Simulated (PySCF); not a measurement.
# C₇H₁₄OP+: vibronic structure

Wanted: vibronic structure for C₇H₁₄OP+ (`C=C[C@@H]1C[P@@+]1(CC)CO`).

Computed with PySCF 2.14.0 and routines of our own; the level stands in each step. Atoms count from 0.

## 1. The starting structure

23 atoms, charge 1, multiplicity 1; geometry from: GFN2-xTB.

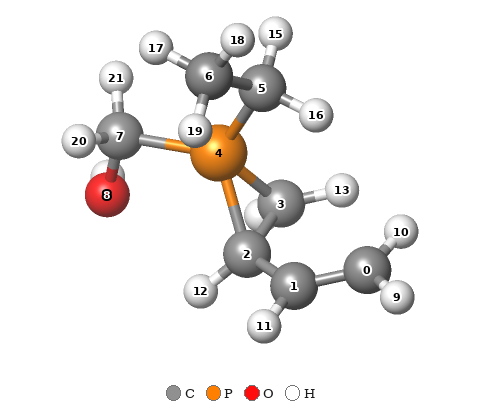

The starting geometry (carbon grey, phosphorus orange, oxygen red, hydrogen white).

## 2. Vibronic structure: TDDFT B3LYP/6-31G*

The job: settings as JSON, then the geometry in Å.

```
{"job": {"kind": "vib", "xc": "B3LYP", "basis": "6-31G*", "tda": false}, "charge": 1, "multiplicity": 1}
C      2.441028    -1.649395     0.216363
C      1.572499    -1.467032    -0.766006
C      0.936379    -0.188196    -1.138890
C      1.342511     1.157098    -0.507337
P     -0.300102     0.593053    -0.048081
C     -0.540875    -0.082860     1.641248
C     -1.751481    -1.008746     1.691791
C     -1.690409     1.445244    -0.976211
O     -1.134213     1.836298    -2.183048
H      2.868828    -2.618906     0.399005
H      2.791769    -0.856244     0.856057
H      1.282535    -2.303119    -1.386818
H      0.656582    -0.123764    -2.187561
H      2.105740     1.143260     0.258735
H      1.430337     1.995553    -1.186139
H     -0.651198     0.753585     2.336237
H      0.377596    -0.624173     1.883849
H     -2.673238    -0.472949     1.475746
H     -1.838075    -1.433905     2.688406
H     -1.645724    -1.826612     0.982306
H     -2.478459     0.705033    -1.158532
H     -2.093090     2.262351    -0.369686
H     -1.013695     2.791413    -2.238420
```

With the program's defaults for keys left out, this is: TDDFT B3LYP/6-31G* vertical-gradient vibronic structure (displaced harmonic oscillators, Condon), gas phase.

Run with:

```console
> OMP_NUM_THREADS=1 python excited_run.py task.json out
```

One launch serves the whole session: the jobs run in the order shown.

What it wrote:

```text
final grid: 82464 points
cycle   1  E = -691.2960820331  dE =  1.386e+00  |g| = 7.780e-01  |ddm| = 4.315e+00
cycle   2  E = -691.0851661669  dE =  2.109e-01  |g| = 1.247e+00  |ddm| = 2.041e+00
cycle   3  E = -691.4303915428  dE = -3.452e-01  |g| = 1.327e-01  |ddm| = 1.426e+00
cycle   4  E = -691.4340423040  dE = -3.651e-03  |g| = 5.281e-02  |ddm| = 1.787e-01
cycle   5  E = -691.4347162941  dE = -6.740e-04  |g| = 1.231e-02  |ddm| = 5.607e-02
cycle   6  E = -691.4347519738  dE = -3.568e-05  |g| = 4.589e-03  |ddm| = 1.697e-02
cycle   7  E = -691.4347574591  dE = -5.485e-06  |g| = 1.224e-03  |ddm| = 5.682e-03
cycle   8  E = -691.4347578249  dE = -3.658e-07  |g| = 3.500e-04  |ddm| = 1.393e-03
cycle   9  E = -691.4347578549  dE = -2.992e-08  |g| = 1.181e-04  |ddm| = 4.163e-04
cycle  10  E = -691.4347578584  dE = -3.521e-09  |g| = 2.950e-05  |ddm| = 1.557e-04
cycle  11  E = -691.4347578586  dE = -2.299e-10  |g| = 9.819e-06  |ddm| = 4.268e-05
converged SCF energy = -691.4347578586

Singlet excitations (eV, f): 5.665 (0.1539)  6.278 (0.0026)  6.645 (0.0183)  6.754 (0.0829)  6.893 (0.0004)  7.222 (0.0532)

State S1  5.6652 eV  f = 0.15388  H->L 0.90
  relaxed dipole 3.297 D, largest gradient of the excitation energy 0.0692 Eh/bohr
  mode    cm-1        S   lambda/meV  Raman
    4     85.4   97.2917    1030.0   0.321
    2     50.7   54.6547     343.4   0.064
   49   1683.3    0.7796     162.7   1.000
    5     99.2   11.5927     142.6   0.052
   35   1128.0    0.4020      56.2   0.232
    3     68.9    5.5056      47.0   0.012
   14    514.3    0.6626      42.3   0.079
   13    360.1    0.9425      42.1   0.055
   10    253.7    1.0914      34.3   0.032
    6    112.3    2.1759      30.3   0.012
   15    536.5    0.4418      29.4   0.058
    8    161.4    1.3260      26.5   0.016
  reorganisation energy 2.1289 eV, total S 178.457, 0-0 3.5363 eV

State S4  6.7543 eV  f = 0.08291  H->L+2 0.70, H-1->L 0.13
  relaxed dipole 4.336 D, largest gradient of the excitation energy 0.0578 Eh/bohr
  mode    cm-1        S   lambda/meV  Raman
    8    161.4   11.1458     223.1   0.190
   13    360.1    2.6051     116.3   0.221
   49   1683.3    0.5400     112.7   1.000
   15    536.5    1.4478      96.3   0.272
   14    514.3    0.9996      63.7   0.173
   25    958.7    0.3567      42.4   0.214
    2     50.7    5.4814      34.4   0.009
   33   1082.9    0.2491      33.4   0.191
   12    313.0    0.7380      28.6   0.047
   35   1128.0    0.1929      27.0   0.160
    5     99.2    2.1093      26.0   0.014
   22    842.6    0.2100      21.9   0.097
  reorganisation energy 1.0596 eV, total S 32.509, 0-0 5.6947 eV

State S6  7.2219 eV  f = 0.05320  H-2->L 0.84
  relaxed dipole 3.526 D, largest gradient of the excitation energy 0.0896 Eh/bohr
  mode    cm-1        S   lambda/meV  Raman
    4     85.4  191.8404    2031.0   1.000
    6    112.3   27.2041     378.8   0.245
   14    514.3    2.8437     181.3   0.538
   40   1276.4    0.7753     122.7   0.903
   11    268.8    3.2888     109.6   0.170
   18    726.9    0.7571      68.2   0.286
   22    842.6    0.5457      57.0   0.277
    3     68.9    5.8548      50.0   0.020
   15    536.5    0.7306      48.6   0.150
    9    208.9    1.7178      44.5   0.054
    5     99.2    2.7566      33.9   0.019
   35   1128.0    0.1771      24.8   0.161
  reorganisation energy 3.4099 eV, total S 241.712, 0-0 3.8120 eV

State T1  4.0642 eV  f = 0.00000  H->L 0.79, H->L+4 0.09, H->L+2 0.08
  relaxed dipole 1.870 D, largest gradient of the excitation energy 0.1331 Eh/bohr
  mode    cm-1        S   lambda/meV  Raman
   49   1683.3    2.6003     542.7   1.000
    4     85.4   45.4410     481.1   0.045
   15    536.5    0.8143      54.2   0.032
   45   1406.2    0.2181      38.0   0.059
   25    958.7    0.2918      34.7   0.036
   40   1276.4    0.2149      34.0   0.048
   14    514.3    0.4699      30.0   0.017
   31   1043.3    0.2258      29.2   0.033
    6    112.3    1.8618      25.9   0.003
   16    622.2    0.2838      21.9   0.015
    8    161.4    1.0352      20.7   0.004
    9    208.9    0.6438      16.7   0.004
  reorganisation energy 1.4593 eV, total S 57.459, 0-0 2.6049 eV
```

Run time: 53 s. Hardware: 1 thread of Intel Xeon Platinum 8488C, shared host; peak memory 0.96 GiB.

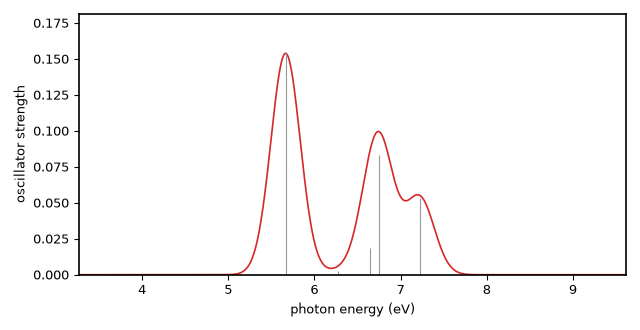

Absorption lines of the singlets. Lines are broadened to a width of 0.40 eV (Gaussian).

## 3. Vibronic structure: TDDFT B3LYP/6-31G*

The job, as its differences from that of step 2:

```diff
@@ -1,2 +1,2 @@
-{"job": {"kind": "vib", "xc": "B3LYP", "basis": "6-31G*", "tda": false}, "charge": 1, "multiplicity": 1}
+{"job": {"kind": "vib", "xc": "B3LYP", "basis": "6-31G*", "tda": false, "fwhm_ev": 0.01, "nstates": 10, "nbright": 1}, "charge": 1, "multiplicity": 1}
 C      2.441028    -1.649395     0.216363
```

Level: TDDFT B3LYP/6-31G* vertical-gradient vibronic structure (displaced harmonic oscillators, Condon), gas phase.

What it wrote:

```text
final grid: 82464 points
cycle   1  E = -691.2960820331  dE =  1.386e+00  |g| = 7.780e-01  |ddm| = 4.315e+00
cycle   2  E = -691.0851661669  dE =  2.109e-01  |g| = 1.247e+00  |ddm| = 2.041e+00
cycle   3  E = -691.4303915428  dE = -3.452e-01  |g| = 1.327e-01  |ddm| = 1.426e+00
cycle   4  E = -691.4340423040  dE = -3.651e-03  |g| = 5.281e-02  |ddm| = 1.787e-01
cycle   5  E = -691.4347162941  dE = -6.740e-04  |g| = 1.231e-02  |ddm| = 5.607e-02
cycle   6  E = -691.4347519738  dE = -3.568e-05  |g| = 4.589e-03  |ddm| = 1.697e-02
cycle   7  E = -691.4347574591  dE = -5.485e-06  |g| = 1.224e-03  |ddm| = 5.682e-03
cycle   8  E = -691.4347578249  dE = -3.658e-07  |g| = 3.500e-04  |ddm| = 1.393e-03
cycle   9  E = -691.4347578549  dE = -2.992e-08  |g| = 1.181e-04  |ddm| = 4.163e-04
cycle  10  E = -691.4347578584  dE = -3.519e-09  |g| = 2.950e-05  |ddm| = 1.557e-04
cycle  11  E = -691.4347578586  dE = -2.308e-10  |g| = 9.819e-06  |ddm| = 4.268e-05
converged SCF energy = -691.4347578586

Singlet excitations (eV, f): 5.665 (0.1539)  6.278 (0.0026)  6.645 (0.0183)  6.754 (0.0829)  6.893 (0.0004)  7.222 (0.0532)  7.540 (0.0616)  7.570 (0.0681)  7.621 (0.1649)  7.965 (0.0030)

State S1  5.6652 eV  f = 0.15388  H->L 0.90
  relaxed dipole 3.297 D, largest gradient of the excitation energy 0.0692 Eh/bohr
  mode    cm-1        S   lambda/meV  Raman
    4     85.4   97.2974    1030.1   0.321
    2     50.7   54.6518     343.4   0.064
   49   1683.3    0.7796     162.7   1.000
    5     99.2   11.5936     142.6   0.052
   35   1128.0    0.4020      56.2   0.232
    3     68.9    5.5037      47.0   0.012
   14    514.3    0.6626      42.2   0.079
   13    360.1    0.9425      42.1   0.055
   10    253.7    1.0914      34.3   0.032
    6    112.3    2.1759      30.3   0.012
   15    536.5    0.4418      29.4   0.058
    8    161.4    1.3260      26.5   0.016
  reorganisation energy 2.1289 eV, total S 178.459, 0-0 3.5362 eV

State S9  7.6206 eV  f = 0.16488  H-1->L+1 0.80, H-1->L+2 0.10
  relaxed dipole 5.103 D, largest gradient of the excitation energy 0.0338 Eh/bohr
  mode    cm-1        S   lambda/meV  Raman
    6    112.3   47.0448     655.2   0.528
    4     85.4   53.1484     562.7   0.345
   10    253.7   17.4582     549.3   1.000
    3     68.9   40.6667     347.2   0.172
    2     50.7   53.3847     335.4   0.122
   15    536.5    2.4278     161.5   0.622
    7    121.2    9.3685     140.8   0.122
   14    514.3    1.3846      88.3   0.326
    8    161.4    3.5165      70.4   0.082
   16    622.2    0.8136      62.8   0.280
   13    360.1    0.8095      36.1   0.093
   17    708.0    0.2540      22.3   0.113
  reorganisation energy 3.1794 eV, total S 232.831, 0-0 4.4412 eV

State T1  4.0642 eV  f = 0.00000  H->L 0.79, H->L+4 0.09, H->L+2 0.08
  relaxed dipole 1.870 D, largest gradient of the excitation energy 0.1331 Eh/bohr
  mode    cm-1        S   lambda/meV  Raman
   49   1683.3    2.6003     542.7   1.000
    4     85.4   45.4424     481.1   0.045
   15    536.5    0.8142      54.2   0.032
   45   1406.2    0.2181      38.0   0.059
   25    958.7    0.2918      34.7   0.036
   40   1276.4    0.2149      34.0   0.048
   14    514.3    0.4700      30.0   0.017
   31   1043.3    0.2258      29.2   0.033
    6    112.3    1.8620      25.9   0.003
   16    622.2    0.2838      21.9   0.015
    8    161.4    1.0350      20.7   0.004
    9    208.9    0.6439      16.7   0.004
  reorganisation energy 1.4593 eV, total S 57.460, 0-0 2.6049 eV
```

Wall time 56 s (1 thread of Intel Xeon Platinum 8488C, shared host); peak memory 1.1 GiB.

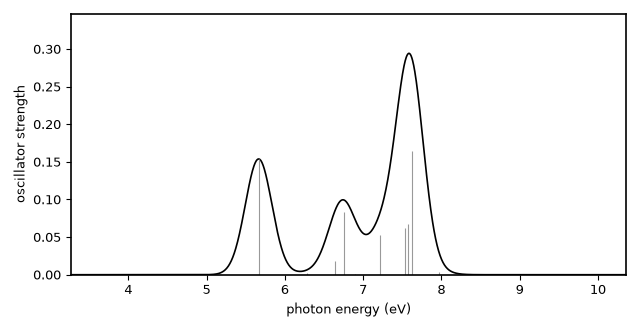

Absorption lines of the singlets. Lines are broadened to a width of 0.40 eV (Gaussian).

## 4. Results

```
                                                                                    quantity                       value
S1: vertical, reorganisation, 0-0, total S (step 2, TDDFT B3LYP/6-31G*, modes from GFN2-xTB)  5.67, 2.13, 3.54 eV; 178.5
S4: vertical, reorganisation, 0-0, total S (step 2, TDDFT B3LYP/6-31G*, modes from GFN2-xTB)   6.75, 1.06, 5.69 eV; 32.5
S6: vertical, reorganisation, 0-0, total S (step 2, TDDFT B3LYP/6-31G*, modes from GFN2-xTB)  7.22, 3.41, 3.81 eV; 241.7
S1: vertical, reorganisation, 0-0, total S (step 3, TDDFT B3LYP/6-31G*, modes from GFN2-xTB)  5.67, 2.13, 3.54 eV; 178.5
S9: vertical, reorganisation, 0-0, total S (step 3, TDDFT B3LYP/6-31G*, modes from GFN2-xTB)  7.62, 3.18, 4.44 eV; 232.8
  T1: vertical, reorganisation, 0-0, total S (step 3, TDA B3LYP/6-31G*, modes from GFN2-xTB)   4.06, 1.46, 2.60 eV; 57.5
```

In words: In steps 2, 3 the harmonic model is doubtful. Where the total S runs above about 15, the geometry moves far on excitation and the harmonic model is stretched, so its 0-0 value is in doubt. The vibronic model keeps the ground-state modes (from xTB) and shifts them along the gradient alone, so it can miss much of the relaxation that a full optimisation finds.
